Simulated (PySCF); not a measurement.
# BH2O (SMILES B[O]) at 4 levels

We compute a comparison of 4 runs (U-wB97X-V/STO-3G, UB3LYP/STO-3G, USVWN5/STO-3G, FCI/STO-3G) of BH2O. 

The results are computed with PySCF 2.14.0.

9 further runs of the same task are left out: 1 that didn't finish, 8 set aside as unsound or not needed.

### Step 1. Starting point

BH2O has 4 atoms, charge 0, and is taken as a doublet. SMILES: `B[O]`. The B1–O2 distance was set to 2.306 Å, away from the relaxed value. At this shape a bond of the SMILES string is far longer than usual.

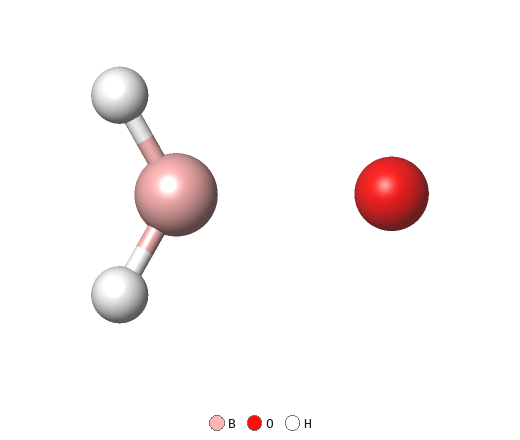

The structure, seen from a chosen angle (boron pink, oxygen red, hydrogen white).

### Step 2. A single-point energy at U-wB97X-V/STO-3G (run 1)

Input file geometry.xyz:

```xyz
4

B     -0.822186     0.254089    -0.568677
O      1.025300    -0.340800     0.676900
H     -1.873686    -0.323311    -0.401977
H     -0.737186     1.142889    -1.387177
```

Input file run.py:

```python
from pyscf import gto, dft

mol = gto.Mole()
mol.atom = 'geometry.xyz'
mol.spin = 1
mol.verbose = 4
mol.basis = 'sto-3g'
mol.max_memory = 1860
mol.build()

mf = dft.UKS(mol)
mf.xc = 'wb97x-v'
mf.conv_tol = 1e-10
mf.nlcgrids.level = 1
mf.grids.level = 5
mf.kernel()
if not mf.converged:
    mf = mf.newton().run(mf.mo_coeff, mf.mo_occ)

e_tot = mf.e_tot
print(f'total energy: {e_tot:.8f} hartree')
```

Run with:

```sh
$ OMP_NUM_THREADS=1 python run.py
```

What it wrote:

```text
PySCF version 2.14.0

[INPUT] num. atoms = 4
[INPUT] num. electrons = 15
[INPUT] charge = 0
[INPUT] spin (= nelec alpha-beta = 2S) = 1
[INPUT] symmetry False subgroup None
[INPUT] Mole.unit = angstrom
[INPUT] Symbol           X                Y                Z      unit          X                Y                Z       unit  Magmom
[INPUT]  1 B     -0.822186000000   0.254089000000  -0.568677000000 AA   -1.553706363452   0.480158621265  -1.074643783339 Bohr   0.0
[INPUT]  2 O      1.025300000000  -0.340800000000   0.676900000000 AA    1.937536195517  -0.644018663252   1.279155613718 Bohr   0.0
[INPUT]  3 H     -1.873686000000  -0.323311000000  -0.401977000000 AA   -3.540753383432  -0.610969243059  -0.759626438374 Bohr   0.0
[INPUT]  4 H     -0.737186000000   1.142889000000  -1.387177000000 AA   -1.393079642864   2.159747200778  -2.621384616296 Bohr   0.0

nuclear repulsion = 16.5365276343357
number of shells = 8
number of NR pGTOs = 36
number of NR cGTOs = 12
basis = sto-3g
ecp = {}

[... 110 lines left out ...]
converged SCF energy = -99.643237991844  <S^2> = 1.2142694  2S+1 = 2.42014
total energy: -99.64323799 hartree
```

It took 17 s on 1 thread of Arm Neoverse V1, shared host; peak memory 0.17 GiB.

### Step 3. A single-point energy at UB3LYP/STO-3G (run 2)

Input file job.py:

```python
from pyscf import gto, dft

mol = gto.Mole()
mol.atom = '''
B       -0.822186       0.254089      -0.568677
O        1.025300      -0.340800       0.676900
H       -1.873686      -0.323311      -0.401977
H       -0.737186       1.142889      -1.387177
'''
mol.verbose = 3
mol.spin = 1
mol.basis = 'sto-3g'
mol.max_memory = 1860
mol.build()

calc0 = dft.UKS(mol)
calc0.xc = 'b3lyp'
calc0.conv_tol = 1e-10
calc0.grids.level = 5
calc0.kernel()
if not calc0.converged:
    calc0 = calc0.newton().run(calc0.mo_coeff, calc0.mo_occ)

energy = calc0.e_tot
print('Final energy', energy)
```

Run with:

```sh
$ OMP_NUM_THREADS=1 python job.py
```

What it wrote:

```text
converged SCF energy = -99.6798101203405  <S^2> = 1.1129206  2S+1 = 2.3348838
Final energy -99.67981012034053
```

It took 6 s on 1 thread of Arm Neoverse V1, shared host; peak memory 0.17 GiB.

Run 3 isn't shown in full; the table further down has it.

### Step 4. The energy at FCI/STO-3G (run 4)

Input file run.py:

```python
from pyscf import gto, mcscf

system = gto.M(
    atom='''
B     -1.553706     0.480159    -1.074644
O      1.937536    -0.644019     1.279156
H     -3.540753    -0.610969    -0.759626
H     -1.393080     2.159747    -2.621385
''',
    verbose=3,
    basis='sto-3g',
    spin=1,
    unit='bohr',
    max_memory=1860,
)

mf = system.ROHF()
mf.conv_tol = 1e-10
mf.kernel()
if not mf.converged:
    mf = mf.newton().run(mf.mo_coeff, mf.mo_occ)

cas = mcscf.CASCI(mf, mf.mo_coeff.shape[-1] - 2, (system.nelec[0] - 2, system.nelec[1] - 2))  # full CI above the frozen core
cas.fix_spin_(ss=0.75)
cas.kernel()
etot = cas.e_tot
print('Final energy', etot)
```

Run with:

```sh
$ OMP_NUM_THREADS=1 python run.py
```

What it wrote:

```text
converged SCF energy = -99.126051269433
CASCI E = -99.2843536144197  E(CI) = -28.1669202362453  S^2 = 0.7500000
Final energy -99.28435361441966
```

It took 2.1 s on 1 thread of Arm Neoverse V1, shared host; peak memory 0.13 GiB.

### Step 5. Overview of the runs

| run | level | nlc grid | integration grid | energy (Eh) | dipole moment (D) of the reference | HOMO energy (eV) | LUMO energy (eV) | wall time |
| --- | --- | --- | --- | --- | --- | --- | --- | --- |
| 1 | U-wB97X-V/STO-3G | 1 | 5 | -99.643238 | 0.71 | -5.88 | 3.48 | 17 s |
| 2 | UB3LYP/STO-3G | – | 5 | -99.679810 | 0.71 | -3.04 | 0.36 | 6 s |
| 3 | USVWN5/STO-3G | – | 5 | -98.797047 | 0.29 | -1.76 | -1.41 | 3.3 s |
| 4 | FCI/STO-3G | – | – | -99.284354 | 1.49 | – | – | 2.1 s |

### Step 6. Outcome

| quantity | value |
| --- | --- |
| run 4: total energy | -99.28435 Eh |
| run 4: dipole moment (Hartree–Fock density) | 1.49 D |
| run 4: correlation energy (2 core orbitals frozen) | -158.3 mEh |

Over runs 1, 2, 3 the dipole moment (its size) runs from 0.29 D (USVWN5/STO-3G) to 0.71 D (U-wB97X-V/STO-3G). Totals of different functionals can't be ranked against each other. In runs 1, 2, 3, 4 the basis is minimal, so the values are rough. Spin contamination of the reference: run 1 ⟨S²⟩ = 1.21, run 2 ⟨S²⟩ = 1.11, run 3 ⟨S²⟩ = 0.98. All runs together took 28 s, the longest 17 s.
